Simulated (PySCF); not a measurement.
# SiHClO: geometry relaxation

System: SiHClO.
Method: RKS PBE0-D4/def2-TZVP, density fitting (PySCF 2.14.0).

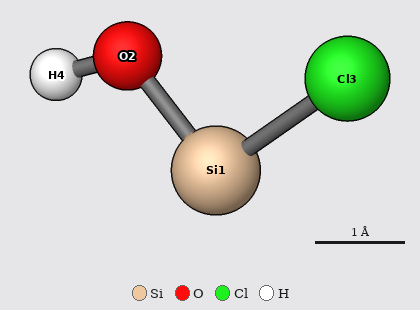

*The starting structure (ball-and-stick view, seen at a tilt; atoms are numbered from 1 in the order of the input).*

**Results in brief**

```csv
quantity,value
outcome,converged
total energy,−22457.2831 eV
largest force (length of the vector) at the end,0.005 eV/Å
hardware,"4 threads of Oxide Virtual Turin-like, 27 GiB of memory available, shared host"
wall time,13 s (CPU time 42 s)
peak memory,1.1 GiB
```

**Input**
```python
import json, numpy as np
from pyscf import gto, scf, dft, mp, cc
EV, BOHR = 27.211386245988, 0.529177210903
mol = gto.M(atom="""
Si 1.783749 -0.614675 0.042828
O 0.303227 -0.424927 -0.686420
Cl 1.323955 0.267680 1.860238
H 0.235580 -0.765297 -1.584743
""", basis="def2-tzvp", charge=0, spin=0, max_memory=7225, verbose=0)
def mean_field(mol, dm=None):
    mf = dft.RKS(mol, xc="pbe0").density_fit()
    mf.conv_tol = 1e-9; mf.grids.level = 4
    mf.kernel(dm0=dm)
    if not mf.converged: mf = mf.newton().run(mf.mo_coeff, mf.mo_occ)
    assert mf.converged
    return mf
def d4(mol):
    from pyscf.dispersion.dftd4 import DFTD4Dispersion
    real = gto.M(atom=[(mol.atom_pure_symbol(i), mol.atom_coord(i)) for i in range(4)], unit='B', charge=mol.charge, spin=None, basis='def2-svp', verbose=0)
    r = DFTD4Dispersion(real, xc="pbe0", atm=True).get_dispersion(grad=True); return r["energy"], r["gradient"]
def energy_and_gradient(mol, dm=None):
    mf = mean_field(mol, dm); e, g = d4(mol)
    return mf, (mf.e_tot + e) * EV, (mf.nuc_grad_method().kernel()[:4] + g) * EV / BOHR
out = {}
# rational-function steps on a BFGS-updated Hessian; the first Hessian (eV/A^2) comes from GFN2-xTB
H = np.load("h0.npy"); x = mol.atom_coords(unit="A").ravel(); dm = old = None; trust = 0.2; steps = []
for it in range(90):
    mol.set_geom_(x.reshape(-1, 3), unit="A"); mf, e, g = energy_and_gradient(mol, dm); g = g.ravel(); dm = mf.make_rdm1()
    print(f"relax step {it + 1}: E = {e:.6f} eV, largest force component {abs(g).max():.4f} eV/A", flush=True); steps.append([e, x.reshape(-1, 3).tolist(), (-g).reshape(-1, 3).tolist()])
    if abs(g).max() < 0.008: out['converged'] = True; break
    if old is not None:
        s, z = x - old[0], g - old[1]
        if s @ z > 1e-8: H = H + np.outer(z, z) / (s @ z) - np.outer(H @ s, H @ s) / (s @ H @ s)
        trust = max(0.03, trust / 2) if e > old[2] + 1e-4 else min(0.35, trust * 1.3)
    w, V = np.linalg.eigh(H); w = np.maximum(abs(w), 0.08); f = V.T @ g; M = np.diag(np.append(w, 0.0)); M[-1, :-1] = M[:-1, -1] = f
    dx = V @ (-f / (w - np.linalg.eigvalsh(M)[0])); big = np.linalg.norm(dx.reshape(-1, 3), axis=1).max(); dx *= min(1, trust / big)
    old = (x, g, e); x = x + dx
out.update(energy=e, forces=steps[-1][2], positions=steps[-1][1], steps=steps)
out['s2'] = mf.spin_square()[0]; out['nelec'] = mol.nelec
print(f"Total energy {out['energy']:.6f} eV, <S^2> {out['s2']:.4f}")
json.dump(out, open("out.json", "w"), default=float)
```

Run as:
```bash
OMP_NUM_THREADS=4 python run.py
```

**What the program printed**
```
relax step 1: E = -22457.278859 eV, largest force component 0.3569 eV/A
relax step 2: E = -22457.282550 eV, largest force component 0.1187 eV/A
relax step 3: E = -22457.283053 eV, largest force component 0.0113 eV/A
relax step 4: E = -22457.283060 eV, largest force component 0.0048 eV/A
```

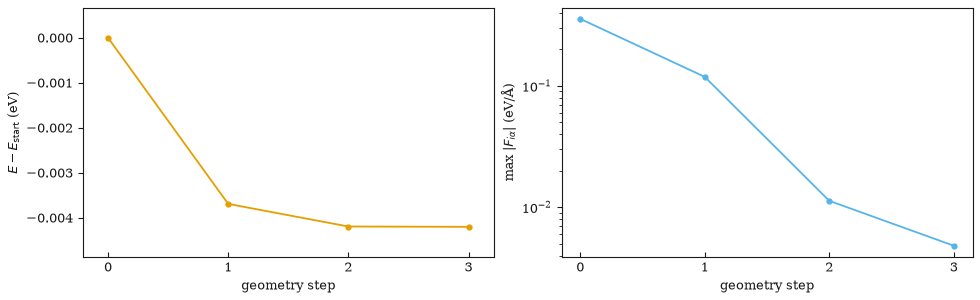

*Progress of the relaxation, step by step (the first geometry is step 0 here and step 1 in the log).*

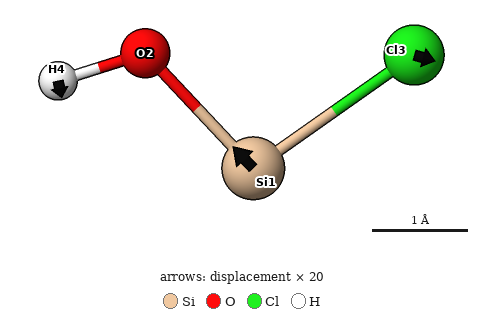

*The starting structure with the displacements as black arrows, magnified 20 times (ball-and-stick view, seen on its broad side). The two geometries are laid on each other by the best rigid fit.*

The atom that moves furthest after the best rigid fit is Si1 (0.016 Å). Largest moves by element: Si 0.016 Å, Cl 0.012 Å, H 0.009 Å, O 0.003 Å. Distances before and after: Si1–O2 1.661 → 1.647 Å, Si1–Cl3 2.072 → 2.082 Å. Over 3 geometry steps the energy falls by 0.004 eV. The largest force component goes from 0.36 to 0.0048 eV/Å. (Atoms are counted from 1 in the order of the input.)

```
Total energy -22457.283060 eV, <S^2> 0.0000
```

**Trajectory as extended XYZ (Å, eV, eV/Å), 4 frames, from step=1 to step=4**
```
4
Properties=species:S:1:pos:R:3:forces:R:3 step=1 energy=-22457.27886
Si    1.7837   -0.6147    0.0428   -0.3569   0.0001  -0.2889
O     0.3032   -0.4249   -0.6864    0.3074  -0.0644   0.0904
Cl    1.3240    0.2677    1.8602    0.0023   0.0531   0.1332
H     0.2356   -0.7653   -1.5847    0.0466   0.0111   0.0643
4
Properties=species:S:1:pos:R:3:forces:R:3 step=2 energy=-22457.28255
Si    1.7665   -0.6133    0.0311    0.0756   0.0231   0.1187
O     0.3029   -0.4269   -0.6923   -0.0936   0.0143  -0.0404
Cl    1.3283    0.2708    1.8715    0.0144  -0.0377  -0.0823
H     0.2423   -0.7685   -1.5894    0.0031   0.0004   0.0031
4
Properties=species:S:1:pos:R:3:forces:R:3 step=3 energy=-22457.28305
Si    1.7657   -0.6118    0.0345    0.0083  -0.0072  -0.0113
O     0.3011   -0.4271   -0.6959   -0.0068   0.0032   0.0023
Cl    1.3206    0.2715    1.8654   -0.0046   0.0049   0.0084
H     0.2472   -0.7709   -1.5926    0.0027  -0.0010  -0.0005
4
Properties=species:S:1:pos:R:3:forces:R:3 step=4 energy=-22457.28306
Si    1.7645   -0.6126    0.0315   -0.0048   0.0015  -0.0002
O     0.2998   -0.4273   -0.6991    0.0033  -0.0011  -0.0001
Cl    1.3175    0.2718    1.8623    0.0008  -0.0007  -0.0012
H     0.2469   -0.7715   -1.5959    0.0003   0.0001   0.0005
```
